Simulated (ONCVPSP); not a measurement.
## Pseudopotential generation for Gd

- system: gadolinium (Gd, Z = 64), core [Kr] 4d10, reference valence 4f7 5s2 5p6 (an ion of charge +3), valence charge 18.
- method: ONCV potential, PBE, scalar-relativistic, made with ONCVPSP 4.0.1

**Input file**
```
# ATOM AND REFERENCE CONFIGURATION
# atsym  z   nc   nv     iexc    psfile
  Gd 64.00    9    3        4      upf
#
#   n    l    f
    1    0    2.00
    2    0    2.00
    2    1    6.00
    3    0    2.00
    3    1    6.00
    3    2   10.00
    4    0    2.00
    4    1    6.00
    4    2   10.00
    4    3    7.00
    5    0    2.00
    5    1    6.00
#
# PSEUDOPOTENTIAL AND OPTIMIZATION
# lmax
    3
#
#   l,   rc,      ep,       ncon, nbas, qcut
    0    2.35    0.00    3    6    4.30
    1    2.40    0.00    4    8    6.90
    2    2.35    0.21    5   10    4.50
    3    0.75    0.00    4    8   15.80
#
# LOCAL POTENTIAL
# lloc, lpopt,  rc(5),   dvloc0
    4    1    0.50    6.00
#
# VANDERBILT-KLEINMAN-BYLANDER PROJECTORs
# l, nproj, debl
    0    2    1.40
    1    2    3.70
    2    2    1.80
    3    1    3.60
#
# MODEL CORE CHARGE
# icmod, fcfact, rcfact
    3    4.25    1.55
#
# LOG DERIVATIVE ANALYSIS
# epsh1, epsh2, depsh
   -4.00    5.00    0.02
#
# OUTPUT GRID
# rlmax, drl
    6.00    0.01
#
# TEST CONFIGURATIONS
# ncnf
    4
# nvcnf
#   n    l    f
    5
    4    3    7.00
    5    0    2.00
    5    1    6.00
    5    2    1.00
    6    0    2.00
#
    5
    4    3    7.00
    5    0    2.00
    5    1    6.00
    5    2    1.00
    6    0    1.00
#
    4
    4    3    7.00
    5    0    2.00
    5    1    6.00
    5    2    1.00
#
    4
    4    3    8.00
    5    0    2.00
    5    1    6.00
    5    2    1.00
#
```

Launched with:
```bash
oncvpsp.x < Gd.dat > Gd.out
```

**Log (extracts)**
```
ONCVPSP  (Optimized Norm-Conservinng Vanderbilt PSeudopotential)
scalar-relativistic version 4.0.1

#   n    l    f        energy (Ha)
    1    0    2.00    -1.8422500E+03
    2    0    2.00    -3.0495189E+02
    2    1    6.00    -2.7145758E+02
    3    0    2.00    -6.8320498E+01
    3    1    6.00    -5.7946069E+01
    3    2   10.00    -4.4259347E+01
    4    0    2.00    -1.4496768E+01
    4    1    6.00    -1.1077870E+01
    4    2   10.00    -6.3498277E+00
    4    3    7.00    -1.2382899E+00
    5    0    2.00    -2.7444802E+00
    5    1    6.00    -1.9052325E+00

Reference configufation results
  iterations    24
  all-electron total energy (Ha)   -1.12697019D+04

Begin loop to  construct optimized pseudo wave functions
and semi-local pseudopoentials for all angular momenta

WARNING wellstate: moderately localized bound state found for n= 6 l=  0
WARNING scattering state with energy  0.05000000
WARNING will be used for the first projector

   Wellstate for l =  0  n =  7
     eigenvalue =   0.0500
     asymptotic potential =   0.5500
     half-point radius =  3.6701

Calculating optimized projector #   1

 for l=   0

    Fraction of norm inside rc  0.977720
    Optimizing pswf for qcut=   4.30 a_B^-1,  ecut=   9.27 Ha
    Residual kinetic energy error=  1.78D-05 Ha

    Energy error per electron        Cutoff
         Ha          eV             Ha
         0.01000     0.27211        2.89
         0.00100     0.02721        4.13
         0.00010     0.00272        7.50
         0.00001     0.00027       15.95

Calculating optimized projector #   2

 for l=   0

    Fraction of norm inside rc  0.108533
    Optimizing pswf for qcut=   4.30 a_B^-1,  ecut=   9.27 Ha
    Residual kinetic energy error=  1.33D-04 Ha

    Energy error per electron        Cutoff
         Ha          eV             Ha
         0.01000     0.27211        3.27
         0.00100     0.02721        6.83
         0.00010     0.00272        9.96
         0.00001     0.00027       26.12

WARNING wellstate: moderately localized bound state found for n= 6 l=  1
WARNING scattering state with energy  0.05000000
WARNING will be used for the first projector

   Wellstate for l =  1  n =  7
     eigenvalue =   0.0500
     asymptotic potential =   0.5500
     half-point radius =  4.7634

Calculating optimized projector #   1

 for l=   1

    Fraction of norm inside rc  0.938555
    Optimizing pswf for qcut=   6.90 a_B^-1,  ecut=  23.77 Ha
    Residual kinetic energy error=  1.05D-08 Ha

    Energy error per electron        Cutoff
         Ha          eV             Ha
         0.01000     0.27211        5.27
         0.00100     0.02721        7.45
         0.00010     0.00272       13.69
         0.00001     0.00027       16.68

Calculating optimized projector #   2

 for l=   1

    Fraction of norm inside rc  0.094714
    Optimizing pswf for qcut=   6.90 a_B^-1,  ecut=  23.77 Ha
    Residual kinetic energy error=  2.77D-08 Ha

    Energy error per electron        Cutoff
         Ha          eV             Ha
         0.01000     0.27211        4.89
         0.00100     0.02721        8.74
         0.00010     0.00272       15.25
         0.00001     0.00027       18.43

WARNING wellstate: moderately localized bound state found for n= 5 l=  2
WARNING scattering state with energy  0.05000000
WARNING will be used for the first projector

   Wellstate for l =  2  n =  7
     eigenvalue =   0.0500
     asymptotic potential =   0.5500
     half-point radius =  7.1665

   Wellstate for l =  2  n =  8
     eigenvalue =   1.8500
     asymptotic potential =   2.3500
     half-point radius =  4.4967

Calculating optimized projector #   1

 for l=   2

    Fraction of norm inside rc  0.073281
    Optimizing pswf for qcut=   4.50 a_B^-1,  ecut=  10.13 Ha
    Residual kinetic energy error=  4.93D-04 Ha
 ERROR pspot:  first pseudo wave function has node,          program will stop
 ERROR pspot: try changing psp parameters for this l
```

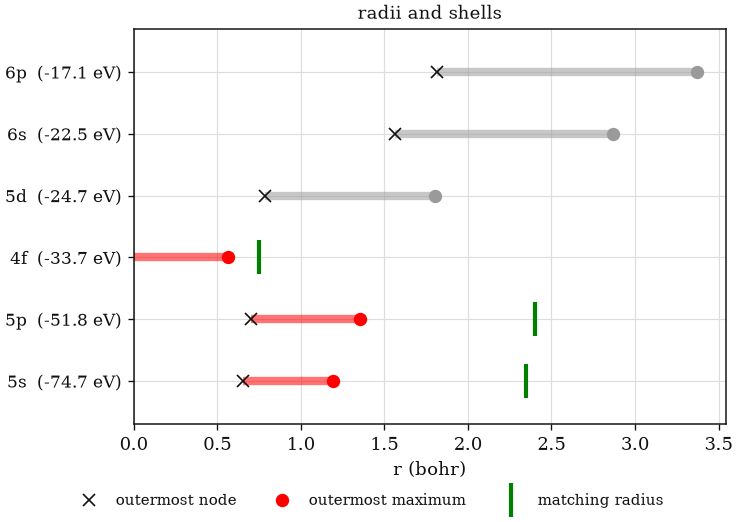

*Outer shells of the all-electron reference atom: each bar runs from the outermost node (or the nucleus) to the outermost maximum of u(r); the tick is the radius chosen for the pseudo-wave. Shells without a tick have no pseudo-wave of their own. Levels, nodes and maxima are from ld1.x, scalar-relativistic.*

- Radii against the shells: 5s: 2.35 bohr, outside the maximum; 5p: 2.40 bohr, outside the maximum; 4f: 0.75 bohr, outside the maximum.

**What the run reported**

- outcome: ended with an error
- hardware: 1 CPU thread, shared host
- wall time: 1.6 s

**Diagnosis**

The generator stopped with the message “ERROR pspot: first pseudo wave function has node, program will stop”. In words: the optimised pseudo-wave of the first projector has a node, so the radial equation cannot be inverted for a potential. It was at work on the d channel when it stopped.
